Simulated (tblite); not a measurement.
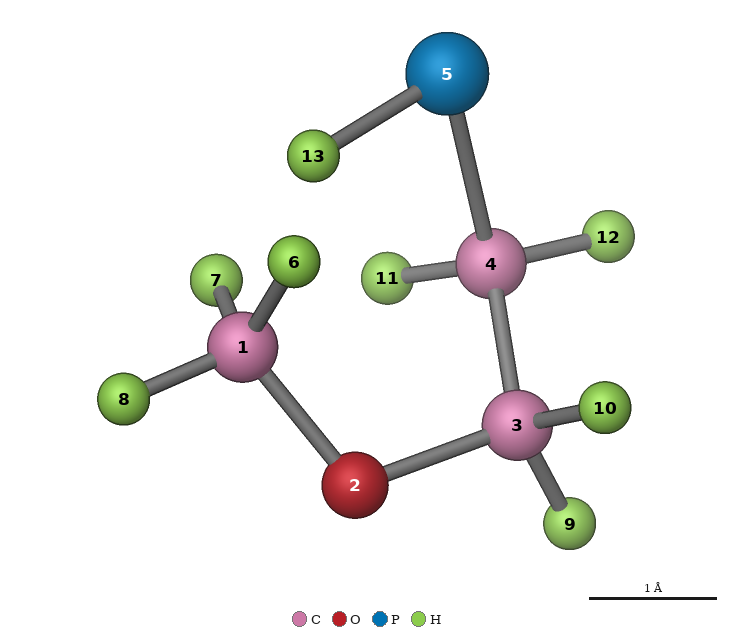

Atoms carry their numbers in the input. The species has charge −1 and is a spin singlet. Geometry: a distorted geometry made from a computed force field or distance geometry start structure, not a minimum.

What are the angles C1–O2–C3, O2–C1–H6, O2–C1–H7, O2–C1–H8, O2–C3–C4, O2–C3–H9, C3–C4–H11, C3–C4–H12, C4–C3–H9, C4–C3–H10, P5–C4–H11, P5–C4–H12?

```
    angle  degrees
 C1–O2–C3    110.7
 O2–C1–H6    110.5
 O2–C1–H7    110.9
 O2–C1–H8    107.6
 O2–C3–C4    109.4
 O2–C3–H9    107.7
C3–C4–H11    110.8
C3–C4–H12    108.5
 C4–C3–H9    109.3
C4–C3–H10    112.5
P5–C4–H11    108.9
P5–C4–H12    107.3
```

Run time: the GFN2-xTB geometry optimisation behind this (13 atoms in its input) needed 0.66 s (wall time) on one thread of Arm Neoverse V1, with a peak memory of 0.18 GiB. The host was shared with other jobs, which can slow a run.
